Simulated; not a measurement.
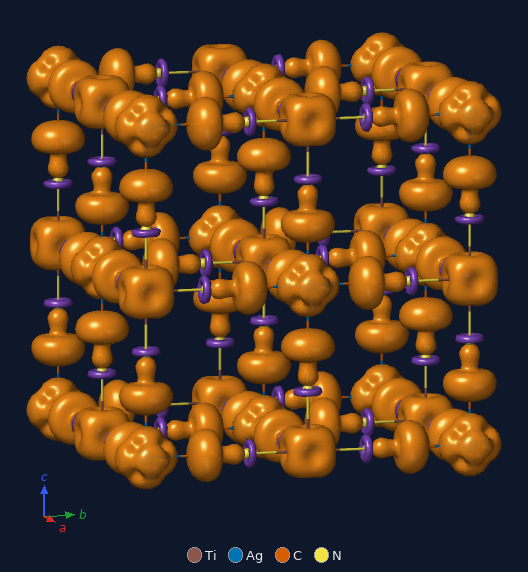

*TiAgC6N6. Isosurfaces of the magnetisation density (up minus down) at +0.02 (orange) and −0.02 e/Å³ (purple), seen slightly off an axis. Sticks mark near contacts.*

Space group Fm-3m; a structure generated by program, which may or may not match a known phase; spin-polarised.

Method: DFT PBE, scalar-relativistic, plane waves, PAW.

In a PAW calculation such maps are meaningful between the atoms, not at the nuclei.

Q: Describe the spin distribution.

A: The largest spin moments sit on Ag: +0.5 μB (×4) in one cell of 56 atoms, with smaller moments on other sites: Ti (up to +0.24 μB) and C (up to +0.05 μB): parallel main moments (a ferromagnetic arrangement) in this solution. The cell of the calculation (14 atoms) carries 1.7 μB of net spin moment.

Time and hardware: the PBE cell relaxation behind this (14 atoms in its input) took 60 s of wall time on one thread of AMD EPYC 9R45 (Zen 5), with a peak memory of 1 GiB. The host was shared with other jobs. The program was a development build.
